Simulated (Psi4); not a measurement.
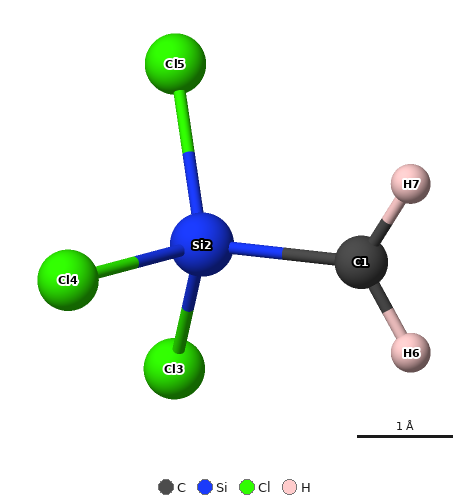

Fig. 1: The structure (ball-and-stick view, seen at an oblique angle; atoms are numbered from 1 in the order of the input).

## CH₂Cl₃Si: single-point calculation

- system: CH₂Cl₃Si, multiplicity 2, SMILES [CH2][Si](Cl)(Cl)Cl
- method: PBE0/cc-pVDZ, UKS (Psi4 1.11)

The geometry comes from this level: PBE0-D4/def2-TZVP.

## Input (run.py)
```python
import psi4

psi4.set_memory('1600 MB')
psi4.set_num_threads(1)
psi4.core.set_output_file('ch2cl3si.out', False)

geom = psi4.geometry("""
0 2
C     -0.226900     0.723200     0.889000
Si     0.146000    -0.402200    -0.487200
Cl     1.325400    -1.931400     0.156200
Cl    -1.559900    -1.206300    -1.264000
Cl     1.101300     0.602800    -1.977500
H     -0.290500     0.371000     1.912600
H     -0.434000     1.775000     0.725100
symmetry c1
""")

options = {'basis': 'cc-pVDZ', 'reference': 'uks', 'scf_type': 'df', 'guess': 'huckel'}
psi4.set_options(options)

result, w = psi4.energy('pbe0', return_wfn=True)
print(f'pbe0 energy: {result:.10f} Eh')
```

Machine: 1 thread of Intel Xeon @ 2.90GHz (Ice Lake), 16 GiB of memory available, shared host.

Run as:
```bash
python run.py
```

## Output
```
=> Loading Basis Set <=

    Name: CC-PVDZ
    Role: ORBITAL
    Keyword: BASIS

         ---------------------------------------------------------
                                   SCF
                              UKS Reference
                        1 Threads,   1525 MiB Core
         ---------------------------------------------------------

  ==> Geometry <==

    Molecular point group: c1
    Full point group: C1

    Geometry (in Angstrom), charge = 0, multiplicity = 2:

       Center              X                  Y                   Z               Mass
    ------------   -----------------  -----------------  -----------------  -----------------
         C           -0.437538841527     1.329423257964     1.625515024144    12.000000000000
         SI          -0.064638841527     0.204023257964     0.249315024144    27.976926534650
         CL           1.114761158473    -1.325176742036     0.892715024144    34.968852682000
         CL          -1.770538841527    -0.600076742036    -0.527484975856    34.968852682000
         CL           0.890661158473     1.209023257964    -1.240984975856    34.968852682000
         H           -0.501138841527     0.977223257964     2.649115024144     1.007825032230
         H           -0.644638841527     2.381223257964     1.461615024144     1.007825032230

  Running in c1 symmetry.

  Rotational constants: A =      0.06070  B =      0.05954  C =      0.04395 [cm^-1]
  Rotational constants: A =   1819.80747  B =   1785.09093  C =   1317.59268 [MHz]
  Nuclear repulsion =  426.395847220046448

  Charge       = 0
  Multiplicity = 2
  Electrons    = 73
  Nalpha       = 37
  Nbeta        = 36

  ==> Algorithm <==

  SCF Algorithm Type is DF.
  DIIS enabled.
  MOM disabled.
  Fractional occupation disabled.
  Guess Type is HUCKEL.
  Energy threshold   = 1.00e-06
  Density threshold  = 1.00e-06
  Integral threshold = 1.00e-12

  ==> Primary Basis <==

  Basis Set: CC-PVDZ
    Blend: CC-PVDZ
    Number of shells: 44
    Number of basis functions: 96
    Number of Cartesian functions: 101
    Spherical Harmonics?: true
    Max angular momentum: 2

  ==> DFT Potential <==

   => LibXC <=

    Version 7.1.2

   => Composite Functional: PBE0 <=

    PBE0 Hyb-GGA Exchange-Correlation Functional

    Deriv               =              1
    GGA                 =           TRUE
    Meta                =          FALSE

    Exchange Hybrid     =           TRUE
    MP2 Hybrid          =          FALSE

   => Exchange Functionals <=

    0.7500   Perdew, Burke & Ernzerhof

   => Exact (HF) Exchange <=

    0.2500               HF

   => Correlation Functionals <=

    1.0000   Perdew, Burke & Ernzerhof

   => LibXC Density Thresholds  <==

    XC_HYB_GGA_XC_PBEH:  1.00E-15

   => Molecular Quadrature <=

    Radial Scheme          =       TREUTLER
    Pruning Scheme         =           NONE
    Nuclear Scheme         =       TREUTLER

    Blocking Scheme        =         OCTREE
    BS radius alpha        =              1
    Pruning alpha          =              1
    Radial Points          =             75
    Spherical Points       =            302
    Total Points           =         148035
    Total Blocks           =           1192
    Max Points             =            256
    Max Functions          =             96
    Weights Tolerance      =       1.00E-15

   => Loading Basis Set <=

    Name: (CC-PVDZ AUX)
    Role: JKFIT
    Keyword: DF_BASIS_SCF

  ==> Integral Setup <==

  DFHelper Memory: AOs need 0.043 GiB; user supplied 0.767 GiB.
  SCF_SUBTYPE=INCORE selected. In-core MEM_DF algorithm will be used.
  Using in-core AOs.

  ==> MemDFJK: Density-Fitted J/K Matrices <==

    J tasked:                   Yes
    K tasked:                   Yes
    wK tasked:                   No
    Memory [MiB]:               785
    Algorithm:                 Core
    Schwarz Cutoff:           1E-12
    Mask sparsity (%):       0.0000
    Fitting Condition:        1E-10

   => Auxiliary Basis Set <=

  Basis Set: (CC-PVDZ AUX)
    Blend: CC-PVDZ-JKFIT
    Number of shells: 186
    Number of basis functions: 564
    Number of Cartesian functions: 651
    Spherical Harmonics?: true
    Max angular momentum: 3

  Cached 100.0% of DFT collocation blocks in 0.351 [GiB].

  Minimum eigenvalue in the overlap matrix is 7.9146549467E-03.
  Reciprocal condition number of the overlap matrix is 1.8116678956E-03.
    Using symmetric orthogonalization.

  ==> Pre-Iterations <==

   -------------------------------------------------------
    Irrep   Nso     Nmo     Nalpha   Nbeta   Ndocc  Nsocc
   -------------------------------------------------------
     A         96      96      37      36      36       1
   -------------------------------------------------------
    Total      96      96      37      36      36       1
   -------------------------------------------------------

  ==> Iterations <==

                           Total Energy        Delta E     RMS |[F,P]|

   @DF-UKS iter   1: -1708.04967384330030   -1.70805e+03   1.58407e-02 ADIIS/DIIS
   @DF-UKS iter   2: -1707.96805364549346    8.16202e-02   1.29907e-02 ADIIS/DIIS
   @DF-UKS iter   3: -1708.76330807099293   -7.95254e-01   4.84448e-03 ADIIS/DIIS
   @DF-UKS iter   4: -1708.89181409501816   -1.28506e-01   7.01236e-04 ADIIS/DIIS
   @DF-UKS iter   5: -1708.89414655523069   -2.33246e-03   1.63884e-04 ADIIS/DIIS
   @DF-UKS iter   6: -1708.89428669431572   -1.40139e-04   2.77548e-05 DIIS
   @DF-UKS iter   7: -1708.89429160059171   -4.90628e-06   1.21674e-05 DIIS
   @DF-UKS iter   8: -1708.89429261449436   -1.01390e-06   3.10069e-06 DIIS
   @DF-UKS iter   9: -1708.89429271959307   -1.05099e-07   8.28436e-07 DIIS
  Energy and wave function converged.

  ==> Post-Iterations <==

   Electrons on quadrature grid:
      Nalpha   =   37.0000232151 ; deviation = 2.322e-05
      Nbeta    =   36.0000131420 ; deviation = 1.314e-05
      Ntotal   =   73.0000363571 ; deviation = 3.636e-05

   @Spin Contamination Metric:   3.990224462E-03
   @S^2 Expected:                7.500000000E-01
   @S^2 Observed:                7.539902245E-01
   @S   Expected:                5.000000000E-01
   @S   Observed:                5.000000000E-01

    Orbital Energies [Eh]
    ---------------------

    Alpha Occupied:

       1A   -101.726002     2A   -101.725983     3A   -101.725044
       4A    -66.380816     5A    -10.280587     6A     -9.544351
       7A     -9.544318     8A     -9.543302     9A     -7.276558
      10A     -7.276538    11A     -7.275615    12A     -7.270361
      13A     -7.270340    14A     -7.270284    15A     -7.270268
      16A     -7.269434    17A     -7.269203    18A     -5.441474
      19A     -3.776928    20A     -3.776654    21A     -3.773412
      22A     -0.897678    23A     -0.857511    24A     -0.856323
      25A     -0.743751    26A     -0.553306    27A     -0.479294
      28A     -0.448401    29A     -0.440436    30A     -0.434615
      31A     -0.373686    32A     -0.372558    33A     -0.355448
      34A     -0.353408    35A     -0.348707    36A     -0.335900
      37A     -0.287278

    Alpha Virtual:

      38A      0.012341    39A      0.033088    40A      0.060237
      41A      0.069047    42A      0.120405    43A      0.126615
      44A      0.237194    45A      0.261495    46A      0.262540
      47A      0.291873    48A      0.301353    49A      0.318917
      50A      0.366778    51A      0.372868    52A      0.404495
      53A      0.485958    54A      0.497068    55A      0.527097
      56A      0.557373    57A      0.570816    58A      0.579897
      59A      0.608343    60A      0.611501    61A      0.626162
      62A      0.632254    63A      0.675427    64A      0.690329
      65A      0.703776    66A      0.714509    67A      0.717836
      68A      0.725608    69A      0.752574    70A      0.758773
      71A      0.762233    72A      0.762828    73A      0.806635
      74A      0.809819    75A      0.817516    76A      0.863514
      77A      0.874039    78A      0.926563    79A      0.948943
      80A      0.988755    81A      1.007793    82A      1.039957
      83A      1.046415    84A      1.272432    85A      1.303821
      86A      1.318183    87A      1.344943    88A      1.456385
      89A      1.475255    90A      1.629410    91A      1.711005
      92A      1.791103    93A      1.818936    94A      2.094145
      95A      2.445143    96A      2.453884

    Beta Occupied:

       1A   -101.725923     2A   -101.725898     3A   -101.724730
       4A    -66.380970     5A    -10.266015     6A     -9.544271
       7A     -9.544234     8A     -9.542981     9A     -7.276474
      10A     -7.276443    11A     -7.275043    12A     -7.270273
      13A     -7.270249    14A     -7.270100    15A     -7.270074
      16A     -7.269006    17A     -7.268798    18A     -5.441700
      19A     -3.777087    20A     -3.776643    21A     -3.773874
      22A     -0.896211    23A     -0.857011    24A     -0.854760
      25A     -0.701240    26A     -0.549394    27A     -0.471234
      28A     -0.443654    29A     -0.433258    30A     -0.432003
      31A     -0.371919    32A     -0.371468    33A     -0.349238
      34A     -0.348330    35A     -0.348119    36A     -0.335204

    Beta Virtual:

      37A     -0.112388    38A      0.014800    39A      0.033674
      40A      0.074959    41A      0.085607    42A      0.125599
      43A      0.130779    44A      0.239831    45A      0.262356
      46A      0.265788    47A      0.292513    48A      0.311790
      49A      0.327797    50A      0.372112    51A      0.373455
      52A      0.410108    53A      0.502416    54A      0.525647
      55A      0.528131    56A      0.572159    57A      0.580783
      58A      0.583665    59A      0.612052    60A      0.620907
      61A      0.631388    62A      0.641448    63A      0.676940
      64A      0.693902    65A      0.708838    66A      0.716496
      67A      0.718847    68A      0.726745    69A      0.755985
      70A      0.759489    71A      0.765019    72A      0.768997
      73A      0.811115    74A      0.815897    75A      0.824479
      76A      0.871820    77A      0.883683    78A      0.953961
      79A      0.961043    80A      0.990654    81A      1.010805
      82A      1.049508    83A      1.061384    84A      1.288480
      85A      1.304350    86A      1.341776    87A      1.347814
      88A      1.470452    89A      1.476557    90A      1.680437
      91A      1.737469    92A      1.798047    93A      1.850172
      94A      2.098459    95A      2.451331    96A      2.460440

    Final Occupation by Irrep:
              A
    DOCC [    36 ]
    SOCC [     1 ]
    NA   [    37 ]
    NB   [    36 ]

  @DF-UKS Final Energy: -1708.89429271959307

   => Energetics <=

    Nuclear Repulsion Energy =            426.3958472200464485
    One-Electron Energy =               -3209.8309295064245816
    Two-Electron Energy =                1158.6369479223649250
    DFT Exchange-Correlation Energy =     -84.0961583555799450
    Empirical Dispersion Energy =           0.0000000000000000
    VV10 Nonlocal Energy =                  0.0000000000000000
    Total Energy =                      -1708.8942927195930679

  UHF NO Occupations:
  HONO-2 :   35  A 1.9997580
  HONO-1 :   36  A 1.9985870
  HONO-0 :   37  A 1.0000000
  LUNO+0 :   38  A 0.0014130
  LUNO+1 :   39  A 0.0002420
  LUNO+2 :   40  A 0.0002379
  LUNO+3 :   41  A 0.0000945

Computation Completed

Properties will be evaluated at   0.000000,   0.000000,   0.000000 [a0]

Properties computed using the SCF density matrix

 Multipole Moments:

 ------------------------------------------------------------------------------------
     Multipole            Electronic (a.u.)      Nuclear  (a.u.)        Total (a.u.)
 ------------------------------------------------------------------------------------

 L = 1.  Multiply by 2.5417464519 to convert [e a0] to [Debye]
 Dipole X            :          1.1163190           -1.2905609           -0.1742419
 Dipole Y            :         -3.3082777            3.8085499            0.5002722
 Dipole Z            :         -4.0480876            4.6608144            0.6127268
 Magnitude           :                                                    0.8099794

 ------------------------------------------------------------------------------------

	total time  =          7 seconds =       0.12 minutes
```

## Standard output
```
pbe0 energy: -1708.8942927196 Eh
```

## Key numbers

| quantity | value |
| --- | --- |
| outcome | converged |
| total energy | −1708.894293 hartree |
| basis functions | 96 |
| ⟨S²⟩ | 0.754 |
| dipole moment | 2.06 D |
| wall time | 9 s |
| peak memory | 0.64 GiB |
